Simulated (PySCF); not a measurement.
## I⁺: atomic calculation

- system: I⁺, configuration 1s2 2s2 2p6 3s2 3p6 3d10 4s2 4p6 4d10 5s2 5p4, multiplicity 3.
- method: unrestricted HF, cc-pVTZ-PP with ECP28, scalar-relativistic core potential (PySCF)

**Results in brief**

| quantity | value |
| --- | --- |
| outcome | converged |
| total energy (valence electrons, under a core potential) | −294.309658 hartree |
| ⟨S²⟩ | 2.010 |
| ⟨L²⟩ | 2.04 |
| SCF iterations | 9 |
| hardware | 1 thread of Arm Neoverse V1, 23 GiB of memory available, shared host |

**Remarks**

Limits: level shift left on, which raises the virtual orbital energies.

**The input**
```python
from pyscf import gto, scf, dft, mp, cc
import basis_set_exchange as bse
txt = bse.get_basis("cc-pVTZ-PP", elements=["I"], fmt="nwchem", header=False)
cut = txt.index("\nECP")
mol = gto.M(atom="I 0 0 0", charge=1, spin=2, symmetry="D2h",
            basis=gto.basis.parse(txt[:cut]),
            ecp={"I": gto.basis.parse_ecp(txt[cut:])})
mf = scf.UHF(mol)
mf.irrep_nelec = {'Ag': (4, 4), 'B1g': (1, 1), 'B2g': (1, 1), 'B3g': (1, 1), 'B1u': (2, 1), 'B2u': (2, 2), 'B3u': (2, 1)}
mf.kernel()
```

The script is an equivalent of what the driver set up; the driver computed the properties (radii, ⟨L²⟩, response) afterwards. It also set what the script leaves out: max_cycle = 50, level_shift = 0.1, guess = minao. It held the occupations shell by shell, which the script's counts by irreducible representation don't always enforce.

The run was one of a batch that the task file lists, launched with:
```bash
OMP_NUM_THREADS=1 python <driver script> TASK.json OUT
```

**Output (extracts)**
```
damping factor = 0
level_shift factor = 0.1
DIIS = <class 'pyscf.scf.diis.CDIIS'>
diis_start_cycle = 1
diis_space = 10
diis_damp = 0
SCF conv_tol = 1e-09
SCF conv_tol_grad = None
number electrons alpha = 13  beta = 11
irrep_nelec {'Ag': (4, 4), 'B1g': (1, 1), 'B2g': (1, 1), 'B3g': (1, 1), 'Au': (0, 0), 'B1u': (2, 1), 'B2u': (2, 2), 'B3u': (2, 1)}
alpha HOMO (B3u) = -1.35315871414113  LUMO (Ag) = -0.318583788767702

WARN: HOMO -1.35315871414113 >= LUMO -1.35315871414114

cycle= 1 E= -293.694520162934  delta_E= -23.5  |g|= 1.56  |ddm|= 26.9
alpha HOMO (B2u) = -0.563286348386427  LUMO (Ag) = 0.119512522993527
  HOMO = -0.511526064301  LUMO = -0.111416542647  gap/eV = 10.88753
cycle= 2 E= -294.269611685605  delta_E= -0.575  |g|= 0.462  |ddm|= 3.33
alpha HOMO (B2u) = -0.700144766310399  LUMO (Ag) = 0.0877331921778008
  HOMO = -0.65461882502  LUMO = -0.213632147615  gap/eV = 11.99986
cycle= 3 E= -294.309208103212  delta_E= -0.0396  |g|= 0.0267  |ddm|= 0.433
alpha HOMO (B2u) = -0.711813661881625  LUMO (Ag) = 0.0845106089464984
  HOMO = -0.67198771326  LUMO = -0.224497803896  gap/eV = 12.17682
cycle= 4 E= -294.30960784134  delta_E= -0.0004  |g|= 0.00697  |ddm|= 0.0402
alpha HOMO (B2u) = -0.711544463177974  LUMO (Ag) = 0.0840546662704895
  HOMO = -0.674842361895  LUMO = -0.225110470989  gap/eV = 12.23783
cycle= 5 E= -294.309654612558  delta_E= -4.68e-05  |g|= 0.00158  |ddm|= 0.0172
alpha HOMO (B2u) = -0.710906839890755  LUMO (Ag) = 0.0840915697562785
  HOMO = -0.675291578814  LUMO = -0.224772465856  gap/eV = 12.25925
cycle= 6 E= -294.309657763929  delta_E= -3.15e-06  |g|= 0.000244  |ddm|= 0.00696
alpha HOMO (B2u) = -0.710861846479829  LUMO (Ag) = 0.0840719055564847
  HOMO = -0.675372374771  LUMO = -0.224790531064  gap/eV = 12.26096
cycle= 7 E= -294.309657858876  delta_E= -9.49e-08  |g|= 6.05e-05  |ddm|= 0.00179
alpha HOMO (B2u) = -0.710844459098382  LUMO (Ag) = 0.0840697396195758
  HOMO = -0.675389532271  LUMO = -0.224790338714  gap/eV = 12.26143
cycle= 8 E= -294.309657865619  delta_E= -6.74e-09  |g|= 1e-05  |ddm|= 0.000589
alpha HOMO (B2u) = -0.710845241127904  LUMO (Ag) = 0.0840691296370846
  HOMO = -0.675390111223  LUMO = -0.224791931805  gap/eV = 12.26140
cycle= 9 E= -294.309657865781  delta_E= -1.63e-10  |g|= 1.41e-06  |ddm|= 8.25e-05
converged SCF energy = -294.309657865781  <S^2> = 2.0101438  2S+1 = 3.0067549
```

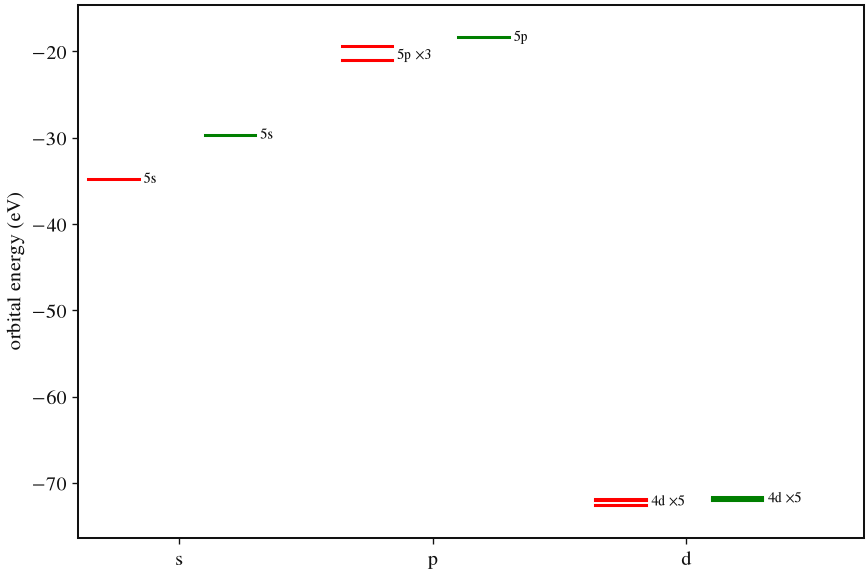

Orbital energies of the mean field, from the top down to −72.6 eV, by angular momentum, α spin at the left of each column and β at the right; ×n counts the orbitals under one label. The highest filled orbital is 5p β at −18.4 eV, the lowest empty one p β at −6.12 eV.

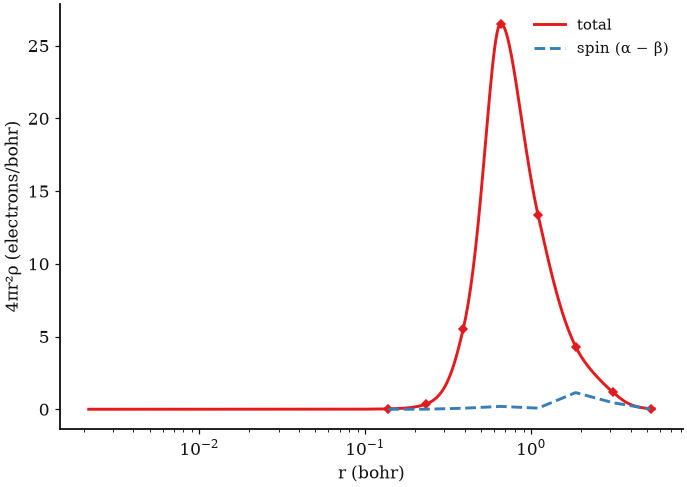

Spherically averaged radial density 4πr²ρ of the mean field (valence electrons alone, under a core potential) and its spin part; markers are the stored points, which are sparse, and the line is a monotone interpolation between them. The largest stored value is 26.5 electrons/bohr at r = 0.66 bohr. Root-mean-square radii of the shells: 4s 0.796, 4p 0.854, 4d 0.997, 5s 2.09, 5p 2.50 bohr.

Cost: the PySCF run behind this took 0.16 s (wall time) on one thread of Arm Neoverse V1. The machine was shared, so the time is rough. Work shared with other runs, such as the integrals, isn't counted.
